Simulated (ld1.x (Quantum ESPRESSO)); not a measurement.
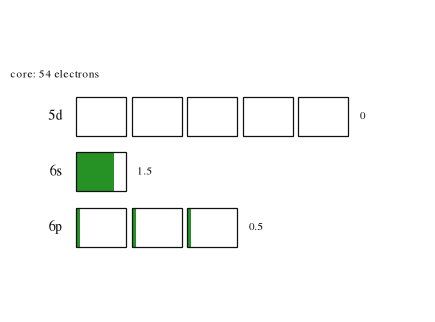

The valence shells of the reference configuration: a box for each of the 2l + 1 orbitals, shaded by the share of the shell that is filled, with the electron count at the right.

## Pseudopotential generation for Ba (part 1 of 2)

System: barium (Ba, Z = 56), core [Xe], reference valence 5d0 6s1.5 6p0.5, valence charge 2.
Method: TM potential, LDA (PZ), fully relativistic, made with ld1.x (Quantum ESPRESSO) 7.5.

### Input file
```
 &input
   title='Ba', zed=56., rel=2, dft='PZ', iswitch=3,
   config='[Xe] 5d0 6s1.5 6p0.5', rel_dist='average',
   nld=5, rlderiv=4.05, eminld=-2.0, emaxld=5.0, deld=0.02
 /
 &inputp
   pseudotype=2, tm=.true., lloc=0,
   nlcc=.false.,
   file_pseudopw='Ba.UPF', file_wfcaegen='ae.wfc', file_wfcncgen='nc.wfc', file_beta='beta', file_chi='chi'
 /
3
6P  2  1   0.50   0.00  3.25  3.25  0.0
5D  3  2   0.00   0.00  3.75  3.75  0.0
6S  1  0   1.50   0.00  3.15  3.15  0.0
 &test
   configts(1)='5d0 6s1.5 6p0.5'
 /
```

### Input of the test run
```
 &input
   title='Ba', zed=56., rel=2, dft='PZ', iswitch=2,
   config='[Xe] 5d0 6s1.5 6p0.5', rel_dist='average'
 /
 &test
   file_pseudo='Ba.UPF', nconf=8,
   configts(1)='5d0 6s1.5 6p0.5',
   configts(2)='5d0 6s2 6p0',
   configts(3)='5d0 6s1 6p0',
   configts(4)='5d0 6s1.5 6p0',
   configts(5)='5d0.5 6s1.5 6p0',
   configts(6)='5d0 6s0 6p1',
   configts(7)='5d0 6s0 6p2',
   configts(8)='5d0 6s1 6p1'
 /
```

Run as:
```bash
ld1.x < Ba.in > Ba.out
```

### Output
```
     Program LD1 v.7.5
     --------------------------- All-electron run ----------------------------

     Ba
     dirac relativistic calculation

     atomic number is 56.00
     dft =PZ   lsd =0 sic =0 latt =0  beta=0.20 tr2=1.0E-14
     Exchange-correlation= PZ
                           (   1   1   0   0   0   0   0)
     mesh =1251 r(mesh) =  99.44933 a.u. xmin = -7.00 dx = 0.01250
     1 Ry =  13.60569312 eV, c = 137.03599908

     n l j   nl                  e(Ry)          e(Ha)          e(eV)
     Spin orbit split results
     1 0 0.5 1S 1( 2.00)     -2733.4907     -1366.7453    -37191.0350
     2 0 0.5 2S 1( 2.00)      -432.0053      -216.0026     -5877.7314
     2 1 0.5 2P 1( 2.00)      -407.1225      -203.5612     -5539.1833
     2 1 1.5 2P 1( 4.00)      -379.1016      -189.5508     -5157.9398
     3 0 0.5 3S 1( 2.00)       -91.1912       -45.5956     -1240.7198
     3 1 0.5 3P 1( 2.00)       -80.7287       -40.3644     -1098.3703
     3 1 1.5 3P 1( 4.00)       -75.3153       -37.6576     -1024.7167
     4 0 0.5 4S 1( 2.00)       -17.9025        -8.9513      -243.5762
     4 1 0.5 4P 1( 2.00)       -14.0989        -7.0495      -191.8257
     4 1 1.5 4P 1( 4.00)       -12.9613        -6.4807      -176.3480
     3 2 1.5 3D 1( 4.00)       -56.8925       -28.4462      -774.0614
     3 2 2.5 3D 1( 6.00)       -55.7372       -27.8686      -758.3428
     5 0 0.5 5S 1( 2.00)        -2.5244        -1.2622       -34.3456
     5 1 0.5 5P 1( 2.00)        -1.5318        -0.7659       -20.8409
     5 1 1.5 5P 1( 4.00)        -1.3759        -0.6879       -18.7198
     4 2 1.5 4D 1( 4.00)        -6.7399        -3.3700       -91.7011
     4 2 2.5 4D 1( 6.00)        -6.5468        -3.2734       -89.0733
     5 2 1.5 5D 1( 0.00)        -0.1945        -0.0972        -2.6463
     5 2 2.5 5D 1( 0.00)        -0.1849        -0.0924        -2.5154
     6 0 0.5 6S 1( 1.50)        -0.2696        -0.1348        -3.6686
     6 1 0.5 6P 1( 0.17)        -0.1217        -0.0608        -1.6556
     6 1 1.5 6P 1( 0.33)        -0.1105        -0.0552        -1.5030
     Averaged results
     1 0     1S 1( 2.00)     -2733.4907     -1366.7453    -37191.0350
     2 0     2S 1( 2.00)      -432.0053      -216.0026     -5877.7314
     2 1     2P 1( 6.00)      -388.4419      -194.2209     -5285.0210
     3 0     3S 1( 2.00)       -91.1912       -45.5956     -1240.7198
     3 1     3P 1( 6.00)       -77.1198       -38.5599     -1049.2679
     4 0     4S 1( 2.00)       -17.9025        -8.9513      -243.5762
     4 1     4P 1( 6.00)       -13.3405        -6.6703      -181.5073
     3 2     3D 1(10.00)       -56.1993       -28.0996      -764.6303
     5 0     5S 1( 2.00)        -2.5244        -1.2622       -34.3456
     5 1     5P 1( 6.00)        -1.4278        -0.7139       -19.4268
     4 2     4D 1(10.00)        -6.6240        -3.3120       -90.1244
     5 2     5D 1( 0.00)        -0.1887        -0.0944        -2.5678
     6 0     6S 1( 1.50)        -0.2696        -0.1348        -3.6686
     6 1     6P 1( 0.50)        -0.1142        -0.0571        -1.5538

     final scf error:  2.0E-15 reached in  24 iterations

     Etot =  -16266.059741 Ry,   -8133.029870 Ha, -221311.017154 eV

     Ekin =   17360.949138 Ry,    8680.474569 Ha,  236207.746295 eV
     Encl =  -39569.776803 Ry,  -19784.888402 Ha, -538374.240129 eV
     Eh   =    6326.470983 Ry,    3163.235492 Ha,   86076.022753 eV
     Exc  =    -383.703059 Ry,    -191.851530 Ha,   -5220.546074 eV

     normalization and overlap integrals

     s(1S/1S) =  1.000000  <r> =   0.0256  <r2> =    0.0009  r(max) =   0.0164
     s(2S/2S) =  1.000000  <r> =   0.1094  <r2> =    0.0142  r(max) =   0.0930
     s(2P/2P) =  1.000000  <r> =   0.0920  <r2> =    0.0104  r(max) =   0.0715
     s(2P/2P) =  1.000000  <r> =   0.0980  <r2> =    0.0117  r(max) =   0.0761
     s(3S/3S) =  1.000000  <r> =   0.2920  <r2> =    0.0976  r(max) =   0.2657
     s(3P/3P) =  1.000000  <r> =   0.2818  <r2> =    0.0923  r(max) =   0.2528
     s(3P/3P) =  1.000000  <r> =   0.2938  <r2> =    0.1001  r(max) =   0.2657
     s(4S/4S) =  1.000000  <r> =   0.6742  <r2> =    0.5134  r(max) =   0.6217
     s(4P/4P) =  1.000000  <r> =   0.6971  <r2> =    0.5533  r(max) =   0.6374
     s(4P/4P) =  1.000000  <r> =   0.7247  <r2> =    0.5978  r(max) =   0.6618
     s(3D/3D) =  1.000000  <r> =   0.2645  <r2> =    0.0827  r(max) =   0.2122
     s(3D/3D) =  1.000000  <r> =   0.2683  <r2> =    0.0849  r(max) =   0.2175
     s(5S/5S) =  1.000000  <r> =   1.6355  <r2> =    3.0104  r(max) =   1.4728
     s(5P/5P) =  1.000000  <r> =   1.8598  <r2> =    3.9294  r(max) =   1.6277
     s(5P/5P) =  1.000000  <r> =   1.9475  <r2> =    4.3117  r(max) =   1.6899
     s(4D/4D) =  1.000000  <r> =   0.7953  <r2> =    0.7353  r(max) =   0.6870
     s(4D/4D) =  1.000000  <r> =   0.8054  <r2> =    0.7540  r(max) =   0.6957
     s(5D/5D) =  1.000000  <r> =   3.3927  <r2> =   13.9791  r(max) =   2.4587
     s(5D/5D) =  1.000000  <r> =   3.4708  <r2> =   14.6426  r(max) =   2.5210
     s(6S/6S) =  1.000000  <r> =   4.6721  <r2> =   24.7023  r(max) =   4.0034
     s(6P/6P) =  1.000000  <r> =   6.1048  <r2> =   42.4360  r(max) =   5.1405
     s(6P/6P) =  1.000000  <r> =   6.3761  <r2> =   46.2504  r(max) =   5.4040

     ------------------------ End of All-electron run ------------------------

     --------------------- Generating NC pseudopotential ---------------------

      Generating local pot.: lloc=0, matching radius rcloc =   3.1500

     Fully relativistic calculation: |psi|^2

     Wfc 6P LC norm =  0.99998729 SC norm =  0.00001252 missing  0.00000019

     Wfc 6P LC norm =  0.99998830 SC norm =  0.00000993 missing  0.00000177

     Wfc 5D LC norm =  0.99995571 SC norm =  0.00004427 missing  0.00000002

     Wfc 5D LC norm =  0.99995767 SC norm =  0.00004050 missing  0.00000184

      Wfc   6P  rcut= 3.237  Using Troullier-Martins method

      Wfc   6P  rcut= 3.237  Using Troullier-Martins method

      Wfc   5D  rcut= 3.761  Using Troullier-Martins method

      Wfc   5D  rcut= 3.761  Using Troullier-Martins method

     ------------------- End of pseudopotential generation -------------------

     --------------------------- All-electron run ----------------------------

     Ba
     dirac relativistic calculation

     atomic number is 56.00
     dft =PZ   lsd =0 sic =0 latt =0  beta=0.20 tr2=1.0E-14
     Exchange-correlation= PZ
                           (   1   1   0   0   0   0   0)
     mesh =1251 r(mesh) =  99.44933 a.u. xmin = -7.00 dx = 0.01250
     1 Ry =  13.60569312 eV, c = 137.03599908

     n l j   nl                  e(Ry)          e(Ha)          e(eV)
     Spin orbit split results
     1 0 0.5 1S 1( 2.00)     -2733.4907     -1366.7453    -37191.0350
     2 0 0.5 2S 1( 2.00)      -432.0053      -216.0026     -5877.7314
     2 1 0.5 2P 1( 2.00)      -407.1225      -203.5612     -5539.1833
     2 1 1.5 2P 1( 4.00)      -379.1016      -189.5508     -5157.9398
     3 0 0.5 3S 1( 2.00)       -91.1912       -45.5956     -1240.7198
     3 1 0.5 3P 1( 2.00)       -80.7287       -40.3644     -1098.3703
     3 1 1.5 3P 1( 4.00)       -75.3153       -37.6576     -1024.7167
     4 0 0.5 4S 1( 2.00)       -17.9025        -8.9513      -243.5762
     4 1 0.5 4P 1( 2.00)       -14.0989        -7.0495      -191.8257
     4 1 1.5 4P 1( 4.00)       -12.9613        -6.4807      -176.3480
     3 2 1.5 3D 1( 4.00)       -56.8925       -28.4462      -774.0614
     3 2 2.5 3D 1( 6.00)       -55.7372       -27.8686      -758.3428
     5 0 0.5 5S 1( 2.00)        -2.5244        -1.2622       -34.3456
     5 1 0.5 5P 1( 2.00)        -1.5318        -0.7659       -20.8409
     5 1 1.5 5P 1( 4.00)        -1.3759        -0.6879       -18.7198
     4 2 1.5 4D 1( 4.00)        -6.7399        -3.3700       -91.7011
     4 2 2.5 4D 1( 6.00)        -6.5468        -3.2734       -89.0733
     5 2 1.5 5D 1( 0.00)        -0.1945        -0.0972        -2.6463
     5 2 2.5 5D 1( 0.00)        -0.1849        -0.0924        -2.5154
     6 0 0.5 6S 1( 1.50)        -0.2696        -0.1348        -3.6686
     6 1 0.5 6P 1( 0.17)        -0.1217        -0.0608        -1.6556
     6 1 1.5 6P 1( 0.33)        -0.1105        -0.0552        -1.5030
     Averaged results
     1 0     1S 1( 2.00)     -2733.4907     -1366.7453    -37191.0350
     2 0     2S 1( 2.00)      -432.0053      -216.0026     -5877.7314
     2 1     2P 1( 6.00)      -388.4419      -194.2209     -5285.0210
     3 0     3S 1( 2.00)       -91.1912       -45.5956     -1240.7198
     3 1     3P 1( 6.00)       -77.1198       -38.5599     -1049.2679
     4 0     4S 1( 2.00)       -17.9025        -8.9513      -243.5762
     4 1     4P 1( 6.00)       -13.3405        -6.6703      -181.5073
     3 2     3D 1(10.00)       -56.1993       -28.0996      -764.6303
     5 0     5S 1( 2.00)        -2.5244        -1.2622       -34.3456
     5 1     5P 1( 6.00)        -1.4278        -0.7139       -19.4268
     4 2     4D 1(10.00)        -6.6240        -3.3120       -90.1244
     5 2     5D 1( 0.00)        -0.1887        -0.0944        -2.5678
     6 0     6S 1( 1.50)        -0.2696        -0.1348        -3.6686
     6 1     6P 1( 0.50)        -0.1142        -0.0571        -1.5538

     final scf error:  2.0E-15 reached in  24 iterations

     Etot =  -16266.059741 Ry,   -8133.029870 Ha, -221311.017154 eV

     Ekin =   17360.949138 Ry,    8680.474569 Ha,  236207.746295 eV
     Encl =  -39569.776803 Ry,  -19784.888402 Ha, -538374.240129 eV
     Eh   =    6326.470983 Ry,    3163.235492 Ha,   86076.022753 eV
     Exc  =    -383.703059 Ry,    -191.851530 Ha,   -5220.546074 eV

     normalization and overlap integrals

     s(1S/1S) =  1.000000  <r> =   0.0256  <r2> =    0.0009  r(max) =   0.0164
     s(2S/2S) =  1.000000  <r> =   0.1094  <r2> =    0.0142  r(max) =   0.0930
     s(2P/2P) =  1.000000  <r> =   0.0920  <r2> =    0.0104  r(max) =   0.0715
     s(2P/2P) =  1.000000  <r> =   0.0980  <r2> =    0.0117  r(max) =   0.0761
     s(3S/3S) =  1.000000  <r> =   0.2920  <r2> =    0.0976  r(max) =   0.2657
     s(3P/3P) =  1.000000  <r> =   0.2818  <r2> =    0.0923  r(max) =   0.2528
     s(3P/3P) =  1.000000  <r> =   0.2938  <r2> =    0.1001  r(max) =   0.2657
     s(4S/4S) =  1.000000  <r> =   0.6742  <r2> =    0.5134  r(max) =   0.6217
     s(4P/4P) =  1.000000  <r> =   0.6971  <r2> =    0.5533  r(max) =   0.6374
     s(4P/4P) =  1.000000  <r> =   0.7247  <r2> =    0.5978  r(max) =   0.6618
     s(3D/3D) =  1.000000  <r> =   0.2645  <r2> =    0.0827  r(max) =   0.2122
     s(3D/3D) =  1.000000  <r> =   0.2683  <r2> =    0.0849  r(max) =   0.2175
     s(5S/5S) =  1.000000  <r> =   1.6355  <r2> =    3.0104  r(max) =   1.4728
     s(5P/5P) =  1.000000  <r> =   1.8598  <r2> =    3.9294  r(max) =   1.6277
     s(5P/5P) =  1.000000  <r> =   1.9475  <r2> =    4.3117  r(max) =   1.6899
     s(4D/4D) =  1.000000  <r> =   0.7953  <r2> =    0.7353  r(max) =   0.6870
     s(4D/4D) =  1.000000  <r> =   0.8054  <r2> =    0.7540  r(max) =   0.6957
     s(5D/5D) =  1.000000  <r> =   3.3927  <r2> =   13.9791  r(max) =   2.4587
     s(5D/5D) =  1.000000  <r> =   3.4708  <r2> =   14.6426  r(max) =   2.5210
     s(6S/6S) =  1.000000  <r> =   4.6721  <r2> =   24.7023  r(max) =   4.0034
     s(6P/6P) =  1.000000  <r> =   6.1048  <r2> =   42.4360  r(max) =   5.1405
     s(6P/6P) =  1.000000  <r> =   6.3761  <r2> =   46.2504  r(max) =   5.4040

     ------------------------ End of All-electron run ------------------------

     Computing logarithmic derivative in   4.02860
     Computing logarithmic derivative in   4.02860
     Computing the partial wave expansion
       no projector for channel:   0
     R is outside the sphere for l=    1 j= 0.50
     R is outside the sphere for l=    1 j= 1.50
     R is outside the sphere for l=    2 j= 1.50
     R is outside the sphere for l=    2 j= 2.50

     ---------------------- Testing the pseudopotential ----------------------

     Ba
     dirac relativistic calculation

     atomic number is 56.00   valence charge is  2.00
     dft =PZ   lsd =0 sic =0 latt =0  beta=0.20 tr2=1.0E-14
     mesh =1251 r(mesh) =  99.44933 xmin = -7.00 dx = 0.01250

     n l  j  nl             e AE (Ry)       e PS (Ry)    De AE-PS (Ry)
     3 2 1.5 5D   1( 0.00)       -0.19450       -0.19450       -0.00000
     3 2 2.5 5D   1( 0.00)       -0.18488       -0.18488        0.00000
     1 0 0.5 6S   1( 1.50)       -0.26964       -0.26964       -0.00000
     2 1 0.5 6P   1( 0.17)       -0.12168       -0.12168       -0.00000
     2 1 1.5 6P   1( 0.33)       -0.11047       -0.11047       -0.00000

     eps = 9.3E-15  iter = 10

     Etot =  -16266.059741 Ry,   -8133.029870 Ha, -221311.017154 eV
     Etotps =    -1.049635 Ry,      -0.524817 Ha,     -14.281007 eV

     Ekin =       0.351799 Ry,       0.175900 Ha,       4.786471 eV
     Encl =      -1.648523 Ry,      -0.824262 Ha,     -22.429301 eV
     Ehrt =       0.711635 Ry,       0.355817 Ha,       9.682286 eV
     Ecxc =      -0.412726 Ry,      -0.206363 Ha,      -5.615423 eV
     Epseu=      -0.051819 Ry,      -0.025910 Ha,      -0.705040 eV

     ---------------------- End of pseudopotential test ----------------------
```

### Output of the test run (extracts)
```
     ---------------------- Testing the pseudopotential ----------------------

     Ba
     dirac relativistic calculation

     atomic number is 56.00   valence charge is  2.00
     dft =PZ   lsd =0 sic =0 latt =0  beta=0.20 tr2=1.0E-14
     mesh =1251 r(mesh) =  99.44933 xmin = -7.00 dx = 0.01250

     n l  j  nl             e AE (Ry)       e PS (Ry)    De AE-PS (Ry)
     3 2 1.5 5D   1( 0.00)       -0.19450       -0.19450       -0.00000
     3 2 2.5 5D   1( 0.00)       -0.18488       -0.18488        0.00000
     1 0 0.5 6S   1( 1.50)       -0.26964       -0.26964       -0.00000
     2 1 0.5 6P   1( 0.17)       -0.12168       -0.12168       -0.00000
     2 1 1.5 6P   1( 0.33)       -0.11047       -0.11047       -0.00000

     eps = 9.3E-15  iter = 10

     Etot =  -16266.059741 Ry,   -8133.029870 Ha, -221311.017154 eV
     Etotps =    -1.049635 Ry,      -0.524817 Ha,     -14.281007 eV

     Ekin =       0.351799 Ry,       0.175900 Ha,       4.786471 eV
     Encl =      -1.648523 Ry,      -0.824262 Ha,     -22.429301 eV
     Ehrt =       0.711635 Ry,       0.355817 Ha,       9.682286 eV
     Ecxc =      -0.412726 Ry,      -0.206363 Ha,      -5.615423 eV
     Epseu=      -0.051819 Ry,      -0.025910 Ha,      -0.705040 eV

     ---------------------- End of pseudopotential test ----------------------

     ---------------------- Testing the pseudopotential ----------------------

     Ba
     dirac relativistic calculation

     atomic number is 56.00   valence charge is  2.00
     dft =PZ   lsd =0 sic =0 latt =0  beta=0.20 tr2=1.0E-14
     mesh =1251 r(mesh) =  99.44933 xmin = -7.00 dx = 0.01250

     n l  j  nl             e AE (Ry)       e PS (Ry)    De AE-PS (Ry)
     3 2 1.5 5D   1( 0.00)       -0.16256       -0.16803        0.00547  !
     3 2 2.5 5D   1( 0.00)       -0.15343       -0.15873        0.00531  !
     1 0 0.5 6S   1( 2.00)       -0.24624       -0.24758        0.00133
     2 1 0.5 6P   1( 0.00)       -0.10174       -0.10097       -0.00077
     2 1 1.5 6P   1( 0.00)       -0.09091       -0.08969       -0.00122

     eps = 4.4E-15  iter = 12

     Etot =  -16266.136459 Ry,   -8133.068230 Ha, -221312.060964 eV
     Etotps =    -1.126963 Ry,      -0.563481 Ha,     -15.333110 eV
     dEtot_ae =      -0.076719 Ry
     dEtot_ps =      -0.077328 Ry,   Delta E=       0.000610 Ry

     Ekin =       0.264944 Ry,       0.132472 Ha,       3.604744 eV
     Encl =      -1.713213 Ry,      -0.856606 Ha,     -23.309450 eV
     Ehrt =       0.764499 Ry,       0.382249 Ha,      10.401533 eV
     Ecxc =      -0.443192 Ry,      -0.221596 Ha,      -6.029938 eV

     ---------------------- End of pseudopotential test ----------------------

     ---------------------- Testing the pseudopotential ----------------------

     Ba
     dirac relativistic calculation

     atomic number is 56.00   valence charge is  2.00
     dft =PZ   lsd =0 sic =0 latt =0  beta=0.20 tr2=1.0E-14
     mesh =1251 r(mesh) =  99.44933 xmin = -7.00 dx = 0.01250

     n l  j  nl             e AE (Ry)       e PS (Ry)    De AE-PS (Ry)
     3 2 1.5 5D   1( 0.00)       -0.54032       -0.53265       -0.00767  !
     3 2 2.5 5D   1( 0.00)       -0.52889       -0.52132       -0.00758  !
     1 0 0.5 6S   1( 1.00)       -0.57493       -0.56974       -0.00518  !
     2 1 0.5 6P   1( 0.00)       -0.38907       -0.38583       -0.00324
     2 1 1.5 6P   1( 0.00)       -0.37085       -0.36771       -0.00315

     eps = 8.2E-16  iter =  9

     Etot =  -16265.729161 Ry,   -8132.864581 Ha, -221306.519392 eV
     Etotps =    -0.720489 Ry,      -0.360245 Ha,      -9.802757 eV
     dEtot_ae =       0.330579 Ry
     dEtot_ps =       0.329145 Ry,   Delta E=       0.001434 Ry

     Ekin =       0.162672 Ry,       0.081336 Ha,       2.213270 eV
     Encl =      -0.896475 Ry,      -0.448238 Ha,     -12.197170 eV
     Ehrt =       0.209446 Ry,       0.104723 Ha,       2.849661 eV
     Ecxc =      -0.196133 Ry,      -0.098066 Ha,      -2.668519 eV

     ---------------------- End of pseudopotential test ----------------------

     ---------------------- Testing the pseudopotential ----------------------

     Ba
     dirac relativistic calculation

     atomic number is 56.00   valence charge is  2.00
     dft =PZ   lsd =0 sic =0 latt =0  beta=0.20 tr2=1.0E-14
     mesh =1251 r(mesh) =  99.44933 xmin = -7.00 dx = 0.01250

     n l  j  nl             e AE (Ry)       e PS (Ry)    De AE-PS (Ry)
     3 2 1.5 5D   1( 0.00)       -0.34339       -0.34542        0.00202
     3 2 2.5 5D   1( 0.00)       -0.33312       -0.33508        0.00196
     1 0 0.5 6S   1( 1.50)       -0.40564       -0.40535       -0.00029
     2 1 0.5 6P   1( 0.00)       -0.24010       -0.23899       -0.00111
     2 1 1.5 6P   1( 0.00)       -0.22556       -0.22409       -0.00147

     eps = 8.7E-15  iter = 12

     Etot =  -16265.973981 Ry,   -8132.986991 Ha, -221309.850338 eV
     Etotps =    -0.964134 Ry,      -0.482067 Ha,     -13.117712 eV
     dEtot_ae =       0.085759 Ry
     dEtot_ps =       0.085501 Ry,   Delta E=       0.000259 Ry

     Ekin =       0.222667 Ry,       0.111334 Ha,       3.029542 eV
     Encl =      -1.319041 Ry,      -0.659520 Ha,     -17.946463 eV
     Ehrt =       0.451743 Ry,       0.225871 Ha,       6.146272 eV
     Ecxc =      -0.319503 Ry,      -0.159752 Ha,      -4.347063 eV

     ---------------------- End of pseudopotential test ----------------------

     ---------------------- Testing the pseudopotential ----------------------

     Ba
     dirac relativistic calculation

     atomic number is 56.00   valence charge is  2.00
     dft =PZ   lsd =0 sic =0 latt =0  beta=0.20 tr2=1.0E-14
     mesh =1251 r(mesh) =  99.44933 xmin = -7.00 dx = 0.01250

     n l  j  nl             e AE (Ry)       e PS (Ry)    De AE-PS (Ry)
     3 2 1.5 5D   1( 0.20)       -0.13511       -0.15433        0.01922  !
     3 2 2.5 5D   1( 0.30)       -0.12675       -0.14480        0.01805  !
     1 0 0.5 6S   1( 1.50)       -0.22977       -0.22910       -0.00067
     2 1 0.5 6P   1( 0.00)       -0.09222       -0.08833       -0.00389
     2 1 1.5 6P   1( 0.00)       -0.08239       -0.07773       -0.00466

     eps = 9.9E-15  iter =  8

     Etot =  -16266.089144 Ry,   -8133.044572 Ha, -221311.417210 eV
     Etotps =    -1.086156 Ry,      -0.543078 Ha,     -14.777903 eV
     dEtot_ae =      -0.029404 Ry
     dEtot_ps =      -0.036521 Ry,   Delta E=       0.007118 Ry

     Ekin =       0.742747 Ry,       0.371374 Ha,      10.105593 eV
     Encl =      -1.601403 Ry,      -0.800702 Ha,     -21.788200 eV
     Ehrt =       0.804311 Ry,       0.402155 Ha,      10.943208 eV
     Ecxc =      -0.454523 Ry,      -0.227261 Ha,      -6.184096 eV
     Epseu=      -0.577288 Ry,      -0.288644 Ha,      -7.854408 eV

     ---------------------- End of pseudopotential test ----------------------
```

(Continued in part 2.) Outcome of the run: generated, with a ghost state.

The calculation behind this needed 4.3 s of wall time on one thread (processor not recorded).
